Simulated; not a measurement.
**PtHS2: geometry relaxation (part 1 of 2)**

System: PtHS2 (slab, 4 atoms in the cell).
Method: DFT PBE+D3(BJ), scalar-relativistic, plane waves, PAW, PAW set soft_1, spin-polarised.

The input holds or restrains some coordinates. Forces given for the steps count only the free coordinates.

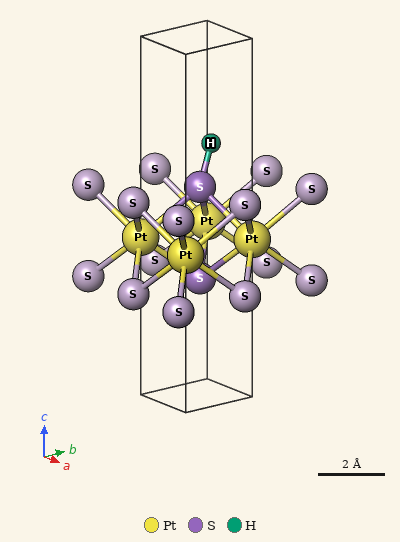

Figure 1. The structure as given in the input (ball-and-stick view of the cell of the calculation, with the vacuum cut short, seen slightly off an axis; neighbours outside the cell are drawn fainter). An atom can appear more than once, as a periodic image. Near neighbours in the periodic cell (some may lie outside the picture): Pt has 6 S at 2.43 Å; S has 1 H at 1.39 Å and 3 Pt at 2.43 Å; S has 3 Pt at 2.43 Å; H has 1 S at 1.39 Å.

Summary

```csv
quantity,value
outcome,converged under the restraints of the input
electrons treated,31
free energy,−14344.2763 eV
"work function, top face",3.57 eV
"work function, bottom face",5.41 eV
Fermi energy,0.351 eV
gap on the k-point mesh,none (metallic)
net moment of the cell,0.00 μB
integrated absolute moment,0.00 μB
final volume,186.64 Å³
work function (upper face),3.57 eV
"largest force (length of the vector) at the end, held atoms and coordinates included",1.406 eV/Å
hardware,"1 thread of Arm Neoverse N1, 24 GiB of memory available, shared host"
wall time,3.5 min
peak memory,0.58 GiB
```

Remarks

Warnings of the run: some starting moments were not kept; the exchange-correlation potential is rough where the density is thin. Spin–orbit coupling is left out, which matters for Pt.

The input
```yaml
crystal:
  lattice:
    - [3.4284635896, 0.0, 0.0]
    - [-1.7142317948, 2.9691365645, 0.0]
    - [0.0, 0.0, 18.33450299]
  atoms:
    - { symbol: Pt, position: [0.0, 0.0, 0.2954675945] }
    - { symbol: S, position: [0.3333333333, 0.6666666667, 0.3727672898] }
    - { symbol: S, position: [0.3333333333, 0.6666666667, 0.2181678992] }
    - { symbol: H, position: [0.3333333333, 0.8333333333, 0.4421086453], spin: 1.0 }
basis:
  ecutwfc: 420
kpoints:
  mp_grid: { grid: [9, 9, 1] }
hamiltonian:
  xc: pbe
  pseudopotentials: { kind: paw, paw: { folder: soft_1 } }
  dispersion: d3bj
scf:
  occupations: { method: gaussian, width: 0.1 }
output:
  forces: true
  eigenvalues: true
  populations: true
  write_density: true
  write_potential: true
  elf: true
  volumetric_format: npy
magnetization:
  spin_polarized: true
relax:
  adjacent_minimum: "off"
  f_tol: 0.025
  max_steps: 16
  constraints: [{ sites: [0, 1, 2] }, { sites: [3], fix: xy }]
efield:
  axis: 3
  dipole_correction: true
  ramp_width: 0.04
```

Command:
```bash
dft run input.yaml --threads 1 --pin off --max-ram 3072MiB --backend cpu --events-out ev --progress --plain --runs-dir out
```

Output
```
Engine: dft, aarch64-unknown-linux-gnu
Pseudopotentials: kind: paw
Pseudopotential: Pt, paw, valence charge 18, recommended cutoff 420 eV (normal), [file]
Pseudopotential: S, paw, valence charge 6, recommended cutoff 420 eV (normal), [file]
Pseudopotential: H, paw, valence charge 1, recommended cutoff 420 eV (normal), [file]
Functional definition: PBE
  parameter kappa = 0.804
  parameter beta = 0.06672455060314922
  exchange = pbe_x(kappa = kappa, mu = beta*pi^2/3)
  correlation = pbe_c(beta = beta)
Crystal: 4 atoms, lattice volume = 186.637 Å³
Basis set: ecut = 420 eV, 3637 PW (Γ), exchange–correlation on 48×48×250 points (8 copies of the dense FFT grid, shifted against one another)
Bands: 20, of which v1, the nominal top of the filled ones, is band 16 counted from 1 (15 counted from 0)
Symmetry: 1 space group operations
k-points: 41 of 81 (time reversal used)
Non-local potential: Pt, projectors of the file, l = 0: 3, l = 1: 2, l = 2: 2, l = 3: 1
Non-local potential: S, projectors of the file, l = 0: 2, l = 1: 2, l = 2: 1
Non-local potential: H, projectors of the file, l = 0: 2, l = 1: 1
PAW form: soft (Blöchl's): semilocal exchange-correlation on the pseudo side does not see the compensation charge
PAW one-centre angular grid: Pt, 590 points (default); XC on 64 Gauss nodes
PAW one-centre angular grid: S, 110 points (default); XC on 64 Gauss nodes
PAW one-centre angular grid: H, 110 points (default); XC on 64 Gauss nodes
Initial density: superposition of atomic densities (neutral atoms: chi_scale 0, normalization atom)
Starting moments: Σ|m| = 1 μB on 1 of 4 sites
Initial wavefunctions: pseudopotential atomic-orbital guess
Functional: x = pbe(κ = 0.804, μ = 0.2195149727645171), c = pbe(β = 0.06672455060314922)
SCF iter   1: F=—  HF=-14344.535925 eV  |F-HF|=—  |Δ(HF+E_count)|=         —  Δρ=2.84e-2 (↑2.26e-2 ↓2.84e-2)  dr2=5.02e0  dr2_m=2.26e-1  M=0.261 μB ∫|m|=0.439 μB  β_m=0.30  ethr=3.10e-3  p=0.000 e·Å  D=1.79e-7 V/Å  ΔV_dip=-0.00 eV  dr2_dipole=1.14e-1  V_vac-E_F(+/−)=4.65/4.65 eV  ⟨swp⟩=10.2  Hψ=11840  notcnv=0
efield: sawtooth ramp at fractional position 0.8101 (placed from the atoms, in the widest stretch of the axis that holds none; the zero of the levels goes with the place), width 0.0400; the density the first Hamiltonian is built on has a dipole p = 0.000 e·Å; the dipole correction subtracts the counter field D = 1.79e-7 V/Å, which shifts the + side's vacuum level by -0.00 eV against the − side's; the planar-averaged density in the ramp window peaks in size at 2.9e-6 e/Å³
preconditioner: auto → LDOS  [metal: Δε(μ)=0.003 eV  Ē_g=9.149 eV  σ=0.100 eV  W_gap=0.02  n_scr=10 (ndim 8)  ℏωp=13.0 eV  f_vac=0.623  D(μ)=2.74/eV (n_scr^D=8)]
spin=Collinear: LDOS preconditioning applied to the charge; magnetization (m = ρ↑ − ρ↓) channel mixes plain (no charge-response kernel on spin).
SCF iter   2: F=—  HF=-14344.448005 eV  |F-HF|=—  |Δ(HF+E_count)|=   8.79e-2  Δρ=2.18e-2 (↑1.67e-2 ↓2.18e-2)  dr2=3.11e0  dr2_m=1.43e-1  M=0.235 μB ∫|m|=0.362 μB  β_m=0.30  ethr=3.10e-3  p=0.029 e·Å  D=2.78e-2 V/Å  ΔV_dip=-0.51 eV  dr2_dipole=5.51e-2  V_vac-E_F(+/−)=4.20/4.72 eV  ⟨swp⟩=2.4  Hψ=3069  notcnv=0  defer=2  κ⁻¹=1.0e0(r=1)
SCF iter   3: F=—  HF=-14344.149151 eV  |F-HF|=—  |Δ(HF+E_count)|=   2.99e-1  Δρ=1.03e-2 (↑8.44e-3 ↓1.03e-2)  dr2=5.50e-1  dr2_m=8.71e-2  M=0.206 μB ∫|m|=0.301 μB  β_m=0.30  ethr=3.10e-3  p=0.096 e·Å  D=9.30e-2 V/Å  ΔV_dip=-1.71 eV  dr2_dipole=2.39e-2  V_vac-E_F(+/−)=3.21/4.91 eV  ⟨swp⟩=3.5  Hψ=4840  notcnv=0  defer=2  κ⁻¹=1.8e-2(r=2)
SCF iter   4: F=—  HF=-14344.186887 eV  |F-HF|=—  |Δ(HF+E_count)|=   3.77e-2  Δρ=7.53e-3 (↑6.58e-3 ↓7.53e-3)  dr2=2.25e-1  dr2_m=5.65e-2  M=0.177 μB ∫|m|=0.247 μB  β_m=0.30  ethr=1.77e-3  p=0.105 e·Å  D=1.02e-1 V/Å  ΔV_dip=-1.87 eV  dr2_dipole=8.19e-3  V_vac-E_F(+/−)=3.19/5.06 eV  ⟨swp⟩=1.9  Hψ=1984  notcnv=0  defer=2  κ⁻¹=1.4e-2(r=3)
SCF iter   5: F=—  HF=-14344.214912 eV  |F-HF|=—  |Δ(HF+E_count)|=   2.80e-2  Δρ=4.90e-3 (↑4.90e-3 ↓4.71e-3)  dr2=3.03e-2  dr2_m=3.36e-2  M=0.155 μB ∫|m|=0.214 μB  β_m=0.30  ethr=7.25e-4  p=0.109 e·Å  D=1.06e-1 V/Å  ΔV_dip=-1.94 eV  dr2_dipole=6.51e-4  V_vac-E_F(+/−)=3.33/5.27 eV  ⟨swp⟩=3.4  Hψ=2617  notcnv=0  defer=2  κ⁻¹=1.2e-3(r=4)
SCF iter   6: F=—  HF=-14344.237521 eV  |F-HF|=—  |Δ(HF+E_count)|=   2.26e-2  Δρ=3.74e-3 (↑3.74e-3 ↓3.37e-3)  dr2=4.96e-3  dr2_m=2.06e-2  M=0.136 μB ∫|m|=0.184 μB  β_m=0.30  ethr=9.78e-5  p=0.109 e·Å  D=1.05e-1 V/Å  ΔV_dip=-1.93 eV  dr2_dipole=3.08e-5  V_vac-E_F(+/−)=3.45/5.38 eV  ⟨swp⟩=2.1  Hψ=3248  notcnv=0  defer=4  κ⁻¹=7.9e-5(r=5)
SCF iter   7: F=—  HF=-14344.251367 eV  |F-HF|=—  |Δ(HF+E_count)|=   1.38e-2  Δρ=2.82e-3 (↑2.82e-3 ↓2.70e-3)  dr2=1.30e-3  dr2_m=1.27e-2  M=0.118 μB ∫|m|=0.159 μB  β_m=0.30  ethr=1.60e-5  p=0.106 e·Å  D=1.03e-1 V/Å  ΔV_dip=-1.89 eV  dr2_dipole=1.01e-6  V_vac-E_F(+/−)=3.50/5.39 eV  ⟨swp⟩=2.0  Hψ=2538  notcnv=0  defer=4  κ⁻¹=7.8e-5(r=6)
SCF iter   8: F=—  HF=-14344.260618 eV  |F-HF|=—  |Δ(HF+E_count)|=   9.25e-3  Δρ=2.16e-3 (↑2.13e-3 ↓2.16e-3)  dr2=1.02e-4  dr2_m=7.85e-3  M=0.104 μB ∫|m|=0.138 μB  β_m=0.60  ethr=4.19e-6  p=0.104 e·Å  D=1.01e-1 V/Å  ΔV_dip=-1.85 eV  dr2_dipole=5.33e-6  V_vac-E_F(+/−)=3.54/5.40 eV  ⟨swp⟩=2.0  Hψ=2725  notcnv=0  defer=4
Mixer restart at iter 8: flushing history
spin-set hold released at iteration 8 (site moments contracting): the magnetisation degrees of freedom join the quasi-Newton model from the next iteration; the mixer history was flushed
SCF iter   9: F=—  HF=-14344.270257 eV  |F-HF|=—  |Δ(HF+E_count)|=   9.64e-3  Δρ=1.30e-3 (↑1.25e-3 ↓1.30e-3)  dr2=9.10e-5  dr2_m=2.75e-3  M=0.080 μB ∫|m|=0.103 μB  β_m=0.51  ethr=3.29e-7  p=0.104 e·Å  D=1.01e-1 V/Å  ΔV_dip=-1.85 eV  dr2_dipole=7.17e-6  V_vac-E_F(+/−)=3.55/5.40 eV  ⟨swp⟩=3.1  Hψ=3600  notcnv=0  defer=4
density mixer auto → msr1: a metal under ldos (density of states about μ 1.30 of a free-electron gas's, 10 screened modes)
SCF iter  10: F=—  HF=-14344.275752 eV  |F-HF|=—  |Δ(HF+E_count)|=   5.49e-3  Δρ=3.59e-4 (↑3.59e-4 ↓3.27e-4)  dr2=1.64e-5  dr2_m=2.00e-4  M=0.039 μB ∫|m|=0.045 μB  β_m=0.76  ethr=2.94e-7  p=0.104 e·Å  D=1.00e-1 V/Å  ΔV_dip=-1.84 eV  dr2_dipole=9.92e-7  V_vac-E_F(+/−)=3.56/5.40 eV  ⟨swp⟩=4.0  Hψ=4045  notcnv=0  defer=4
SCF iter  11: F=—  HF=-14344.276214 eV  |F-HF|=—  |Δ(HF+E_count)|=   4.62e-4  Δρ=1.35e-4 (↑1.35e-4 ↓1.31e-4)  dr2=4.43e-6  dr2_m=2.92e-5  M=0.017 μB ∫|m|=0.019 μB  β_m=0.88  ethr=5.04e-8  p=0.104 e·Å  D=1.00e-1 V/Å  ΔV_dip=-1.84 eV  dr2_dipole=2.10e-7  V_vac-E_F(+/−)=3.56/5.40 eV  ⟨swp⟩=21.1  Hψ=20823  notcnv=0
SCF iter  12: F=—  HF=-14344.276260 eV  |F-HF|=—  |Δ(HF+E_count)|=   4.58e-5  Δρ=5.33e-5 (↑5.17e-5 ↓5.33e-5)  dr2=1.14e-6  dr2_m=4.44e-6  M=0.006 μB ∫|m|=0.006 μB  β_m=0.94  ethr=1.43e-8  p=0.103 e·Å  D=1.00e-1 V/Å  ΔV_dip=-1.84 eV  dr2_dipole=4.74e-9  V_vac-E_F(+/−)=3.57/5.41 eV  ⟨swp⟩=16.9  Hψ=16499  notcnv=0
SCF iter  13: F=—  HF=-14344.276268 eV  |F-HF|=—  |Δ(HF+E_count)|=   8.10e-6  Δρ=1.53e-5 (↑1.53e-5 ↓1.51e-5)  dr2=1.23e-6  dr2_m=1.70e-7  M=0.001 μB ∫|m|=0.001 μB  β_m=0.84  ethr=3.67e-9  p=0.103 e·Å  D=1.00e-1 V/Å  ΔV_dip=-1.84 eV  dr2_dipole=2.02e-9  V_vac-E_F(+/−)=3.57/5.41 eV  ⟨swp⟩=14.8  Hψ=15548  notcnv=0
SCF iter  14: F=—  HF=-14344.276268 eV  |F-HF|=—  |Δ(HF+E_count)|=   7.27e-8  Δρ=4.38e-6 (↑3.99e-6 ↓4.38e-6)  dr2=7.81e-8  dr2_m=1.91e-8  M=0.000 μB ∫|m|=0.000 μB  β_m=0.82  ethr=3.67e-9  p=0.103 e·Å  D=1.00e-1 V/Å  ΔV_dip=-1.84 eV  dr2_dipole=5.57e-9  V_vac-E_F(+/−)=3.57/5.41 eV  ⟨swp⟩=14.7  Hψ=14726  notcnv=0
SCF iter  15: F=-14344.276268 eV  HF=-14344.276268 eV  |F-HF|=5.24e-10  |Δ(HF+E_count)|=   4.08e-8  Δρ=1.78e-6 (↑1.54e-6 ↓1.78e-6)  dr2=9.54e-9  dr2_m=3.51e-9  M=0.000 μB ∫|m|=0.000 μB  ethr=2.52e-10  p=0.103 e·Å  D=1.00e-1 V/Å  ΔV_dip=-1.84 eV  dr2_dipole=4.36e-10  V_vac-E_F(+/−)=3.57/5.41 eV  ⟨swp⟩=11.8  Hψ=12656  notcnv=0
WARN: the starting moments were not kept: the SCF closed with an absolute magnetisation of 1.8e-4 μB, where they sum to 1 μB in size (1 site). That is at most 0.1 of that sum. Measured as dr2_m measures the in/out step, that magnetisation stands 3.7e-9 eV from none, at or under the dr2_threshold of 1.6e-5 eV: it is no larger than a step whose dr2_m would equal this threshold. The system may hold no moment; this SCF shows only that its start led to no more than that. To try another start: raise the starting moments (crystal.atoms[].spin, magnetization.per_species, magnetization.initial_magnetization, or on a non-collinear deck that types none of these the spinor_matrix: blocks that start its atoms; where the total moment is fixed, keep their sum and leave initial_magnetization as it is; typed ones take the place of any that the run laid by itself, positive ones on a crystal's lanthanoids without a Hubbard term where scf.initial_density.shell_occupations: [] is typed) or, if the notice of its spin-set hold's release reads "site moments contracting" or "site moments show no strong build", lengthen the hold (scf.mixing.spin_hold: { on: { confirm: 4 } }). Each may lead to a state that holds a moment. A second SCF, from the converged charge density, with the starting moments and any scf.initial_density.shell_occupations laid on it anew, would have followed, and was not run: the deck does not ask for one (magnetization.retry_lost_moments is false, the default). To let it run, set magnetization.retry_lost_moments: true and run the deck again, where that key's refused combinations let it; where memory then withholds it, that run's warning says so.
SCF 1 converged in 15 iterations: F = -14344.276268 eV  dr2 = 9.54e-9
  greatest PAW one-centre occupation: 1.000 electrons in one spin orbital (limit 2), on the Pt atom at site 0 (counted from 0), in its partial waves of l = 0
relax step   1: F+E_penalty+E_count = -14344.27626828 eV  Δ(F+E_penalty+E_count) = +0.000e0 eV  max|allowed force component| = 3.278e-2 eV/Å  Δτ_max = 0.0000 Å  (15 SCF iters, dr2 threshold 1.56e-5 eV, accepted)
Initial density: handed on by an earlier stage of this run
Starting moments: Σ|m| = 1 μB on 1 of 4 sites; this step starts from the density that it was given
Initial wavefunctions: those handed on with the density
iter 1 solved again at ethr=1.86e-8 eV; its pass at ethr=3.10e-3 eV (dr2=5.78e-6 eV) is discarded
```
